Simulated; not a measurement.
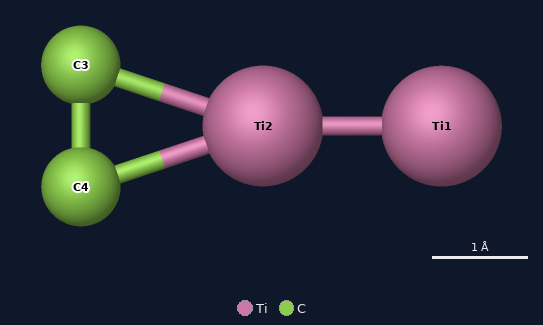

Fig. 1: The input geometry of the first run (ball-and-stick view, seen on its broad side; atoms are numbered from 1 in the order of the input). Sticks mark near contacts. Bond lengths as drawn: C–C 1.28 Å, C–Ti 2.02 Å and Ti–Ti 1.88 Å.

**C2Ti2: a changed input and its effect**

System: C2Ti2.
Method of the first run: RKS PBE0-D4/def2-SVP.

The geometry comes from this level: PBE0-D4/def2-SVP. Text and figures count atoms from 1; the logs count them from 0 in places.

Input, the first run:
```yaml
crystal:
  periodic: [false, false, false]
  atoms:
    - {symbol: Ti, position_ang: [-0.816691, -0.563588, -2.149448]}
    - {symbol: Ti, position_ang: [-0.168810, -0.116792, -0.443590]}
    - {symbol: C, position_ang: [0.208714, -0.179714, 1.541267]}
    - {symbol: C, position_ang: [0.776778, 0.860104, 1.051781]}
basis:
  gaussian: {orbitals: def2-SVP, initial_orbitals: start.molden}
hamiltonian: {xc: pbe0, dispersion: d4}
output: {orbitals: {seedname: orbitals}}
```

Launched with:
```bash
dft run in.yaml --threads 4 --pin off --events-out ev --progress --plain --max-ram 3916MiB
```

Hardware: 4 threads of Intel Xeon, 15 GiB of memory available, shared host.

Output (the first run):
```
Functional definition: PBE0
  parameter a = 0.25
  parameter kappa = 0.804
  parameter beta = 0.06672455060314922
  exchange = (1 - a)*pbe_x(kappa = kappa, mu = beta*pi^2/3) + a*exact_x
  correlation = pbe_c(beta = beta)
992 factors; integrals over basis functions are off by at most 1.0e-3 eV
mean field evaluation 1: about -48233.7268 eV, gradient 1.0e2 eV
mean field evaluation 2: about -48258.9354 eV, gradient 3.3e1 eV
mean field evaluation 4: about -48264.8507 eV, gradient 5.3e1 eV
mean field evaluation 8: about -48274.4476 eV, gradient 6.3e-1 eV
mean field evaluation 16: about -48273.5183 eV, gradient 1.5e1 eV
mean field evaluation 32: about -48274.4490 eV, gradient 4.2e-4 eV
mean field -48274.44896217 eV, -1774.0532777630 hartree, gradient 2.6e-5 eV, S^2 0.000000; 1 other end points of the search recorded, 0 dependent functions left out
reference -48274.44900357 eV, -1774.0532792845 hartree; 28, 28 occupied and 62, 62 virtual orbitals, 992 factors
Total energy: -48274.55144447 eV, -1774.0570439181 hartree
```

For the second run the input was changed thus:
```diff
-    - {symbol: Ti, position_ang: [-0.816691, -0.563588, -2.149448]}
-    - {symbol: Ti, position_ang: [-0.168810, -0.116792, -0.443590]}
-    - {symbol: C, position_ang: [0.208714, -0.179714, 1.541267]}
-    - {symbol: C, position_ang: [0.776778, 0.860104, 1.051781]}
+    - {symbol: Ti, position_ang: [-0.896415, -0.264032, -1.202858]}
+    - {symbol: Ti, position_ang: [1.329007, -0.601224, -0.210746]}
+    - {symbol: C, position_ang: [-0.718310, 0.038054, 0.806073]}
+    - {symbol: C, position_ang: [0.285709, 0.827212, 0.607540]}
+magnetization: {spin_polarized: true, initial_magnetization: 2}
```

Predict how the results change.

With the same method and basis, the second run lies 46.1 kcal/mol lower. The HOMO goes from −5.74 to −4.27 eV. The LUMO goes from −3.26 to −1.77 eV.

Output (the second run):
```
Functional definition: PBE0
  parameter a = 0.25
  parameter kappa = 0.804
  parameter beta = 0.06672455060314922
  exchange = (1 - a)*pbe_x(kappa = kappa, mu = beta*pi^2/3) + a*exact_x
  correlation = pbe_c(beta = beta)
990 factors; integrals over basis functions are off by at most 1.3e-3 eV
mean field evaluation 1: about -48276.3289 eV, gradient 3.6e-1 eV
mean field evaluation 2: about -48276.4380 eV, gradient 1.7e-4 eV
mean field evaluation 4: about -48276.4380 eV, gradient 1.6e-5 eV
mean field evaluation 8: about -48276.4380 eV, gradient 3.4e-6 eV
mean field evaluation 16: about -48275.1417 eV, gradient 9.5e0 eV
mean field evaluation 32: about -48276.3636 eV, gradient 3.7e-3 eV
mean field evaluation 64: about -48245.6188 eV, gradient 6.4e1 eV
mean field evaluation 96: about -48264.6287 eV, gradient 3.7e1 eV
mean field evaluation 128: about -48276.4372 eV, gradient 1.5e-2 eV
mean field evaluation 160: about -48276.3629 eV, gradient 2.0e-2 eV
mean field evaluation 192: about -48276.3326 eV, gradient 2.6e-1 eV
mean field evaluation 224: about -48276.3696 eV, gradient 1.9e-1 eV
mean field evaluation 256: about -48276.3910 eV, gradient 7.2e-2 eV
mean field evaluation 288: about -48276.3539 eV, gradient 5.3e-1 eV
mean field evaluation 320: about -48276.3633 eV, gradient 6.5e-1 eV
mean field evaluation 352: about -48276.3382 eV, gradient 5.6e-1 eV
mean field evaluation 384: about -48276.2104 eV, gradient 1.3e-1 eV
mean field -48276.43802388 eV, -1774.1263744325 hartree, gradient 3.4e-6 eV, S^2 3.248104; 17 other end points of the search recorded, 0 dependent functions left out
reference -48276.43806337 eV, -1774.1263758839 hartree; 29, 27 occupied and 61, 63 virtual orbitals, 990 factors
Total energy: -48276.54902178 eV, -1774.1304535302 hartree
```

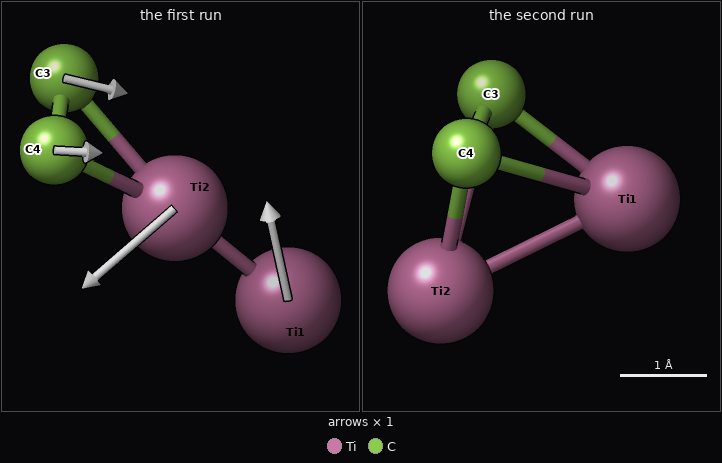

Fig. 2: The two input geometries at one scale (ball-and-stick view, seen at a tilt). The white arrows on the first give the shifts of the atoms after the best rigid fit, at true length. The largest move after the best rigid fit is that of Ti2, 1.47 Å. Largest moves by element: Ti 1.47 Å, C 0.85 Å. Among the contacts that change: Ti1–C3 3.850 → 2.039 Å, Ti1–C4 3.849 → 2.422 Å, Ti1–Ti2 1.879 → 2.460 Å, Ti2–C3 2.021 → 2.374 Å.

The two runs side by side:

| quantity | the first run | the second run |
| --- | --- | --- |
| outcome | converged | converged |
| total energy (hartree) | −1774.057044 | −1774.130454 |
| HOMO (eV) | −5.74 | −4.27 |
| LUMO (eV) | −3.26 | −1.77 |
| basis functions | 90 | 90 |
| ⟨S²⟩ | – | 3.248 |
| wall time (shared host) | 1.6 s | 27 s |

For the second run: ⟨S²⟩ is 3.25 against 2.00 for a pure state: the solution is spin-contaminated.
